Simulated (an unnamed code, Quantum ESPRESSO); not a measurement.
# 1T-HfSSe, 1 layer: biaxial strain by an ASE script, part 2 of 2

Aim: band edges, gap and stiffness of 1T-HfSSe, 1 layer under biaxial strain.

Quantum ESPRESSO 7.5; plane-wave DFT, PBE, GBRV ultrasoft pseudopotentials; geometry by the unnamed code with PAW datasets.

So far: The structure; Geometry from the unnamed code.

## (3) Running the series

Under ESM bc1 levels count from the vacuum, or from the mean of the two vacuum levels where the sheet has a dipole, so band edges at unlike strains can be compared.

Level of this step: plane-wave DFT, PBE, GBRV ultrasoft pseudopotentials (Quantum ESPRESSO 7.5).

Input file run.py:

```python
import json
import numpy as np
from ase import Atoms
from ase.calculators.espresso import Espresso, EspressoProfile

profile = EspressoProfile(command='mpirun -n 2 pw.x -nk 2', pseudo_dir='../pseudo')
pseudopotentials = {'Hf': 'hf_pbe_v1.uspp.F.UPF', 'S': 's_pbe_v1.4.uspp.F.UPF', 'Se': 'se_pbe_v1.uspp.F.UPF'}
system = {'ecutwfc': 40, 'ecutrho': 200, 'occupations': 'smearing', 'smearing': 'fd', 'degauss': 0.002}


def calculator(name, kpts, **extra):
    data = dict(control=dict(tprnfor=True, verbosity='high', disk_io='none'),
                system=system | extra,
                electrons=dict(conv_thr=1e-09, mixing_beta=0.4, mixing_mode='plain',
                               electron_maxstep=100))
    return Espresso(profile=profile, directory=name, pseudopotentials=pseudopotentials, kpts=kpts, input_data=data)


def centre(atoms):
    z = atoms.positions[:, 2]
    atoms.positions[:, 2] -= (z.max() + z.min()) / 2  # ESM wants the slab about z = 0
    return atoms

sheet = Atoms(
    ['Se', 'Hf', 'S'],
    scaled_positions=[
        [0.6666666667, 0.3333333333, 0.4178634550],
        [0.0000000000, 0.0000000000, 0.5064991337],
        [0.3333333333, 0.6666666667, 0.5822462309]],
    cell=[
        [3.710989394033, 0.000000000000, 0.000000000000],
        [-1.855494697016, 3.213811088407, 0.000000000000],
        [0.000000000000, 0.000000000000, 18.362121575200]],
    pbc=True)

rows = []
for strain in [-0.03, -0.015, 0.0, 0.015, 0.03]:
    atoms = sheet.copy()
    atoms.set_cell(sheet.cell.array * [[1 + strain], [1 + strain], [1]], scale_atoms=True)
    atoms = centre(atoms)
    atoms.calc = calculator(f's{strain:+.3f}', (12, 12, 1), assume_isolated='esm', esm_bc='bc1', nbnd=16)
    energy = atoms.get_potential_energy()
    levels = np.array([atoms.calc.get_eigenvalues(kpt=i) for i in range(len(atoms.calc.get_ibz_k_points()))])
    top, bottom = levels[:, 11].max(), levels[:, 12].min()
    direct = (levels[:, 12] - levels[:, 11]).min()
    rows.append([strain, energy, top, bottom, direct])
    print(f'strain {strain:+.3f}: E = {energy:.5f} eV, valence top {top:.3f}, conduction bottom {bottom:.3f}, '
          f'gap {bottom - top:.3f}, least direct gap {direct:.3f} eV')

x, energy, top, bottom, direct = np.array(rows).T
area = np.linalg.norm(np.cross(*sheet.cell[:2]))
stiffness = np.polyfit(x, energy, 2)[0] / area * 16.0218  # C11 + C12, heights clamped
print(f'valence and conduction edges move by {np.polyfit(x, top, 1)[0]:.2f} and {np.polyfit(x, bottom, 1)[0]:.2f} eV per unit biaxial strain')
print(f'C11 + C12 with clamped heights: {stiffness:.1f} N/m')
json.dump(dict(rows=rows, stiffness=stiffness), open('result.json', 'w'))
```

Launch:

```sh
$ OMP_NUM_THREADS=1 python run.py
```

Log:

```text
strain -0.030: E = -3088.24772 eV, valence top -5.567, conduction bottom -4.985, gap 0.582, least direct gap 1.570 eV
strain -0.015: E = -3088.31712 eV, valence top -5.704, conduction bottom -4.974, gap 0.731, least direct gap 1.616 eV
strain +0.000: E = -3088.33868 eV, valence top -5.829, conduction bottom -4.967, gap 0.862, least direct gap 1.654 eV
strain +0.015: E = -3088.31703 eV, valence top -5.943, conduction bottom -4.965, gap 0.978, least direct gap 1.685 eV
strain +0.030: E = -3088.25609 eV, valence top -6.045, conduction bottom -4.966, gap 1.080, least direct gap 1.711 eV
valence and conduction edges move by -7.97 and 0.32 eV per unit biaxial strain
C11 + C12 with clamped heights: 129.6 N/m
```

The input that ASE wrote for the first run, and its log:

```
&CONTROL
   verbosity        = 'high'
   tprnfor          = .true.
   disk_io          = 'none'
   pseudo_dir       = '../pseudo'
/
&SYSTEM
   nbnd             = 16
   ecutwfc          = 40
   ecutrho          = 200
   occupations      = 'smearing'
   degauss          = 0.002
   smearing         = 'fd'
   assume_isolated  = 'esm'
   esm_bc           = 'bc1'
   ntyp             = 3
   nat              = 3
   ibrav            = 0
/
&ELECTRONS
   electron_maxstep = 100
   conv_thr         = 1e-09
   mixing_mode      = 'plain'
   mixing_beta      = 0.4
/
&IONS
/
&CELL
/
&FCP
/
&RISM
/
ATOMIC_SPECIES
Se 78.971 se_pbe_v1.uspp.F.UPF
Hf 178.49 hf_pbe_v1.uspp.F.UPF
S 32.06 s_pbe_v1.4.uspp.F.UPF

K_POINTS automatic
12 12 1  0 0 0

CELL_PARAMETERS angstrom
3.59965971221201 0.00000000000000 0.00000000000000
-1.79982985610552 3.11739675575479 0.00000000000000
0.00000000000000 0.00000000000000 18.36212157520000

ATOMIC_POSITIONS angstrom
Se 1.7998298563 1.0391322518 -1.5092082580  
Hf 0.0000000000 0.0000000000 0.1183308502  
S -0.0000000002 2.0782645039 1.5092082580
```

```text
Program PWSCF v.7.5 starts
[citation notice left out]

     Parallel version (MPI & OpenMP), running on       2 processor cores
     Number of MPI processes:                 2
     Threads/MPI process:                     1

     MPI processes distributed on     1 nodes
[... 1 line left out ...]

Warning: card &CELL ignored
Warning: card &FCP ignored
Warning: card &RISM ignored

     Current dimensions of program PWSCF are:
     Max number of different atomic species (ntypx) = 10
     Max number of k-points (npk) =  40000
     Max angular momentum in pseudopotentials (lmaxx) =  4
     Message from routine setup:
     using ibrav=0 with symmetry is DISCOURAGED, use correct ibrav instead

     K-points division:     npool     =       2
     Subspace diagonalization in iterative solution of the eigenvalue problem:
     a serial algorithm will be used

     G-vector sticks info
     --------------------
     sticks:   dense  smooth     PW     G-vecs:    dense   smooth      PW
     Sum         649     511    151                66625    47617    7859

     Using Slab Decomposition

     bravais-lattice index     =            0
     lattice parameter (alat)  =       6.8024  a.u.
     unit-cell volume          =    1390.5064 (a.u.)^3
     number of atoms/cell      =            3
     number of atomic types    =            3
     number of electrons       =        24.00
     number of Kohn-Sham states=           16
     kinetic-energy cutoff     =      40.0000  Ry
     charge density cutoff     =     200.0000  Ry
     scf convergence threshold =      1.0E-09
     mixing beta               =       0.4000
     number of iterations used =            8  plain     mixing
     Exchange-correlation=  SLA  PW   PBX  PBC
                           (   1   4   3   4   0   0   0)

     Effective Screening Medium Method
     =================================
     Boundary Conditions: Vacuum-Slab-Vacuum
     total charge in unit cell        =   0.0000
     grid points for fit at edges     =        4

[... 10 lines left out ...]
     PseudoPot. # 1 for Se read from file:
     ../pseudo/se_pbe_v1.uspp.F.UPF
     Pseudo is Ultrasoft + core correction, Zval =  6.0
     Generated by new atomic code, or converted to UPF format
     Using radial grid of  877 points,  6 beta functions with:
                l(1) =   0
                l(2) =   0
                l(3) =   1
                l(4) =   1
                l(5) =   2
                l(6) =   2
     Q(r) pseudized with  8 coefficients,  rinner =    1.300   1.300   1.300
                                                       1.300   1.300

     PseudoPot. # 2 for Hf read from file:
     ../pseudo/hf_pbe_v1.uspp.F.UPF
     Pseudo is Ultrasoft + core correction, Zval = 12.0
     Generated by new atomic code, or converted to UPF format
     Using radial grid of  921 points,  8 beta functions with:
                l(1) =   0
                l(2) =   0
[... 630 lines left out ...]

     End of self-consistent calculation

          k = 0.0000 0.0000 0.0000 (  5901 PWs)   bands (ev):

   -67.8543 -36.5522 -36.4451 -36.4451 -19.1896 -17.8581 -10.3827  -8.5940
    -8.5940  -7.0783  -5.5672  -5.5672  -3.9967  -3.9967  -3.4435  -1.3163

     occupation numbers
     1.0000   1.0000   1.0000   1.0000   1.0000   1.0000   1.0000   1.0000
     1.0000   1.0000   1.0000   1.0000   0.0000   0.0000   0.0000   0.0000

[... 108 lines left out ...]

     the Fermi energy is    -5.2859 ev

!    total energy              =    -226.98204038 Ry
     estimated scf accuracy    <          8.7E-11 Ry
     smearing contrib. (-TS)   =      -0.00000004 Ry
     internal energy E=F+TS    =    -226.98204034 Ry

     The total energy is F=E-TS. E is the sum of the following terms:
     one-electron contribution =     446.80145691 Ry
     hartree contribution      =    -227.12062962 Ry
     xc contribution           =    -114.01742386 Ry
     ewald contribution        =    -332.64544376 Ry

     convergence has been achieved in  32 iterations

     negative rho (up, down):  1.115E-01 0.000E+00

     Forces acting on atoms (cartesian axes, Ry/au):

     atom    1 type  1   force =     0.00000000    0.00000000   -0.02170321
     atom    2 type  2   force =     0.00000000    0.00000000   -0.00198422
     atom    3 type  3   force =     0.00000000    0.00000000    0.02376857
     The non-local contrib.  to forces
     atom    1 type  1   force =     0.00000000    0.00000000    0.18914094
     atom    2 type  2   force =     0.00000000   -0.00000000    0.03400278
     atom    3 type  3   force =     0.00000000    0.00000000   -0.06959799
     The ionic contribution  to forces
     atom    1 type  1   force =    -0.00000000    0.00000000  -31.59437589
     atom    2 type  2   force =    -0.00000000   -0.00000000    1.15137993
     atom    3 type  3   force =     0.00000000   -0.00000000   30.44299595
     The local contribution  to forces
     atom    1 type  1   force =    -0.00000000    0.00000000   31.40020507
     atom    2 type  2   force =     0.00000000    0.00000000   -1.19482171
     atom    3 type  3   force =     0.00000000   -0.00000000  -30.35254906
     The core correction contribution to forces
     atom    1 type  1   force =     0.00000000   -0.00000000   -0.01669751
     atom    2 type  2   force =    -0.00000000    0.00000000    0.00742034
     atom    3 type  3   force =    -0.00000000    0.00000000    0.00290367
     The Hubbard contrib.    to forces
     atom    1 type  1   force =     0.00000000    0.00000000    0.00000000
     atom    2 type  2   force =     0.00000000    0.00000000    0.00000000
     atom    3 type  3   force =     0.00000000    0.00000000    0.00000000
     The SCF correction term to forces
     atom    1 type  1   force =     0.00000000   -0.00000000    0.00002418
     atom    2 type  2   force =     0.00000000    0.00000000    0.00003442
     atom    3 type  3   force =    -0.00000000    0.00000000    0.00001599

     Total force =     0.032248     Total SCF correction =     0.000045
     Message from routine punch:
     Nothing written, as per user request (disk_io='none')

[... 1 line left out ...]

[... 1 line left out ...]

[... 1 line left out ...]

[... 3 lines left out ...]

[... 1 line left out ...]

[... 2 lines left out ...]

[... 1 line left out ...]

[... 1 line left out ...]

=------------------------------------------------------------------------------=
   JOB DONE.
=------------------------------------------------------------------------------=
```

Numbers from this step:

| Quantity | Value |
| --- | --- |
| biaxial stiffness | 129.6 N/m |

Table of band edge from the vacuum level by biaxial strain:

| biaxial strain (%) | valence top (eV) | conduction bottom (eV) |
| --- | --- | --- |
| -3.00 | -5.57 | -4.99 |
| -1.50 | -5.70 | -4.97 |
| 0.00 | -5.83 | -4.97 |
| 1.50 | -5.94 | -4.96 |
| 3.00 | -6.05 | -4.97 |

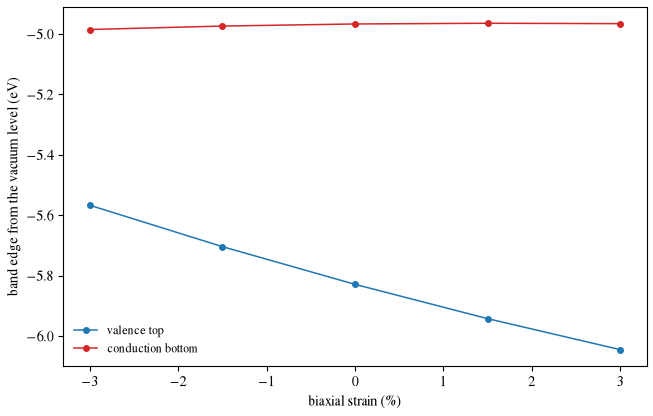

Band edge from the vacuum level against biaxial strain.

Gap against biaxial strain:

```
biaxial strain (%)  on the mesh (eV)  least direct (eV)
             -3.00             0.582               1.57
             -1.50             0.731               1.62
              0.00             0.862               1.65
              1.50             0.978               1.69
              3.00              1.08               1.71
```

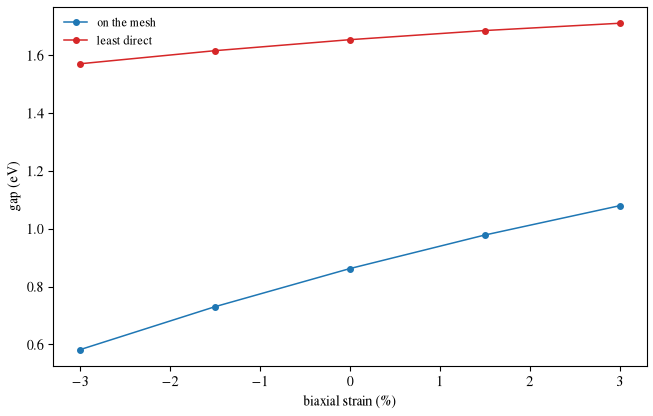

Gap, plotted against biaxial strain.

The energy over the lowest by biaxial strain:

```
biaxial strain (%)  energy over the lowest (meV)
             -3.00                          91.0
             -1.50                          21.6
              0.00                             0
              1.50                          21.7
              3.00                          82.6
```

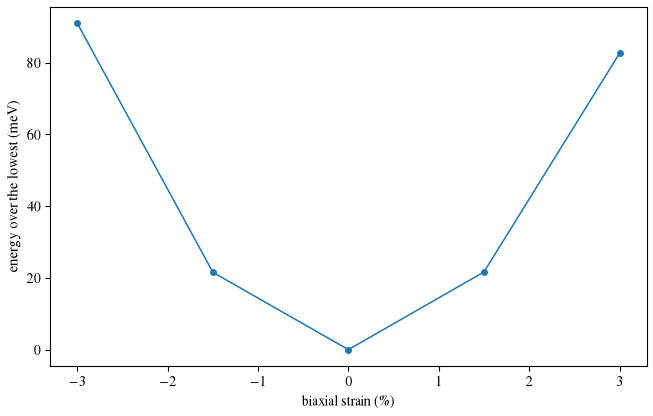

Energy over the lowest against biaxial strain.

## (4) The script: RPBE, GBRV ultrasoft

Level of this step: plane-wave DFT, RPBE, GBRV ultrasoft pseudopotentials made under PBE (Quantum ESPRESSO 7.5). input_dft overrides the functional of the files.

run.py, as its differences from the input of step 3:

```diff
@@ -7,3 +7,3 @@
 pseudopotentials = {'Hf': 'hf_pbe_v1.uspp.F.UPF', 'S': 's_pbe_v1.4.uspp.F.UPF', 'Se': 'se_pbe_v1.uspp.F.UPF'}
-system = {'ecutwfc': 40, 'ecutrho': 200, 'occupations': 'smearing', 'smearing': 'fd', 'degauss': 0.002}
+system = {'ecutwfc': 40, 'ecutrho': 200, 'input_dft': 'rpbe', 'occupations': 'smearing', 'smearing': 'fd', 'degauss': 0.002}
```

Launch:

```sh
$ OMP_NUM_THREADS=1 python run.py
```

Log:

```text
strain -0.030: E = -3090.76491 eV, valence top -5.506, conduction bottom -4.863, gap 0.643, least direct gap 1.634 eV
strain -0.015: E = -3090.86408 eV, valence top -5.644, conduction bottom -4.850, gap 0.795, least direct gap 1.681 eV
strain +0.000: E = -3090.91473 eV, valence top -5.770, conduction bottom -4.841, gap 0.929, least direct gap 1.720 eV
strain +0.015: E = -3090.92126 eV, valence top -5.885, conduction bottom -4.837, gap 1.048, least direct gap 1.753 eV
strain +0.030: E = -3090.88754 eV, valence top -5.988, conduction bottom -4.837, gap 1.151, least direct gap 1.779 eV
valence and conduction edges move by -8.03 and 0.43 eV per unit biaxial strain
C11 + C12 with clamped heights: 132.2 N/m
```

This step gave:

```
biaxial stiffness : 132.2 N/m
```

Band edge from the vacuum level against biaxial strain:

```
biaxial strain (%)  valence top (eV)  conduction bottom (eV)
             -3.00             -5.51                   -4.86
             -1.50             -5.64                   -4.85
              0.00             -5.77                   -4.84
              1.50             -5.88                   -4.84
              3.00             -5.99                   -4.84
```

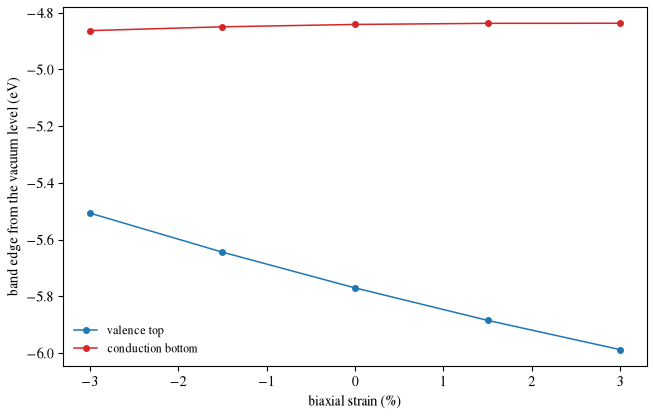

Band edge from the vacuum level, plotted against biaxial strain.

The gap by biaxial strain:

| biaxial strain (%) | on the mesh (eV) | least direct (eV) |
| --- | --- | --- |
| -3.00 | 0.643 | 1.63 |
| -1.50 | 0.795 | 1.68 |
| 0.00 | 0.929 | 1.72 |
| 1.50 | 1.05 | 1.75 |
| 3.00 | 1.15 | 1.78 |

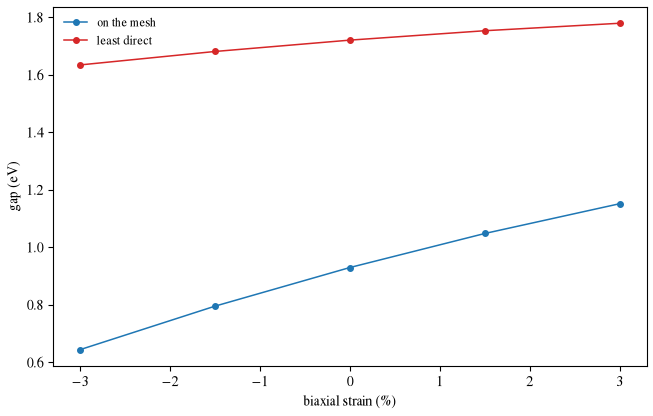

Gap against biaxial strain.

The energy over the lowest by biaxial strain:

| biaxial strain (%) | energy over the lowest (meV) |
| --- | --- |
| -3.00 | 156 |
| -1.50 | 57.2 |
| 0.00 | 6.53 |
| 1.50 | 0 |
| 3.00 | 33.7 |

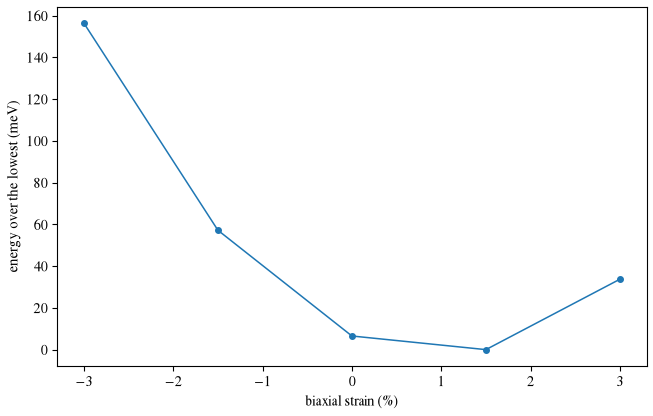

Energy over the lowest against biaxial strain.

## (5) Worked from the printed numbers

Under equal strain ε in the plane, E = A (C11 + C12) ε². From the points at ±1.5 %: d²E/dε² = (21.57 + 21.65 − 2 × 0.00) meV / 0.015² = 192 eV, and 192/(2 × 11.926 Å²) × 16.02 = 129 N/m.

## (6) Results

```yaml
c11_c12_heights_clamped_pbe_gbrv_ultrasoft: 130 N/m
gap_on_the_mesh_at_zero_strain_pbe_gbrv_ultrasoft: 0.86 eV
valence_top_below_the_vacuum_at_zero_strain_pbe_gbrv_ultrasoft: 5.83 eV
shift_of_the_valence_top_per_unit_biaxial_strain_pbe_gbrv_ultrasoft: -8.0 eV
shift_of_the_conduction_bottom_per_unit_biaxial_strain_pbe_gbrv_ultrasoft: 0.3 eV
c11_c12_heights_clamped_rpbe_gbrv_ultrasoft_made_under_pbe: 132 N/m
gap_on_the_mesh_at_zero_strain_rpbe_gbrv_ultrasoft_made_under_pbe: 0.93 eV
valence_top_below_the_vacuum_at_zero_strain_rpbe_gbrv_ultrasoft_made_under_pbe: 5.77 eV
shift_of_the_valence_top_per_unit_biaxial_strain_rpbe_gbrv_ultrasoft_made_under_pbe: -8.0 eV
shift_of_the_conduction_bottom_per_unit_biaxial_strain_rpbe_gbrv_ultrasoft_made_under_pbe: 0.4 eV
```

**Reading.** The sheet's biaxial stiffness comes to 130 N/m and its gap at zero strain to 0.86 eV (PBE, GBRV ultrasoft). From −3 % to +3 % the gap on the mesh goes from 0.58 to 1.08 eV; it is indirect at every strain. Heights are clamped under strain, which makes a sheet with several atomic planes too stiff. Zero strain is the PBE cell; under RPBE the energy is lowest near +1.0 %, so its stiffness is taken away from its own minimum. Semilocal gaps are too small. Spin-orbit coupling is left out; depending on the atoms that carry the levels of interest, it can split and shift them by tenths of an eV to an eV or more.

[Logs are printed without paths, hosts, clocks, repeated set-up lines and the standing remarks that a program may print on its own settings, such as how far it seeks lower states.]

[Hosts, paths, dates, database ids (printed as entryN), source tags and the programs' standing remarks are cut or masked in the printed files.]

[Maps of the electrostatic potential energy from the unnamed code leave out the sawtooth potential of an applied field or a dipole correction, so their vacuum need not be flat; planar profiles and work functions include it.]
